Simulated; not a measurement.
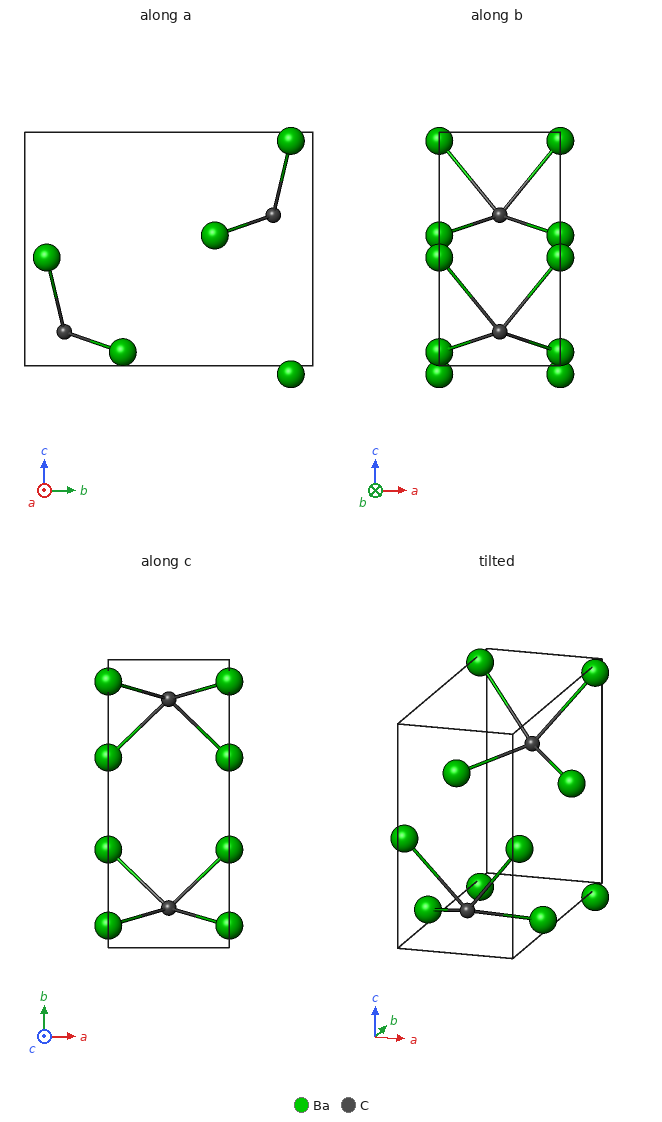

Ball-and-stick model, viewed along the a axis, along the b axis, along the c axis and slightly off an axis. One conventional unit cell is framed, with atoms on its boundary repeated.

Lattice parameters: a = 3.712 Å, b = 8.832 Å, c = 7.157 Å, α = 90.00°, β = 90.00°, γ = 90.00°.

Reconstruct the structure as a table of Wyckoff sites, with free fractional coordinates to two decimals.

Answer. Space group Pmc2_1 (No. 26).
```tsv
atom	site	x	y	z
Ba	2a	0.00	0.92	0.96
Ba	2a	0.00	0.34	0.06
C	2b	0.50	0.86	0.65
```

It goes back to a structure type filled with these elements by a generator (whether the compound takes this form wasn't checked). Earlier steps of the study may have refined or changed the cell and positions. The program was used for an electronic-structure calculation on it.

The PBE single point behind this (12 atoms in its input) took 52 s (wall time) on one thread of Arm Neoverse V2, with a peak memory of 0.78 GiB. The host was shared with other jobs. The program was a development build.
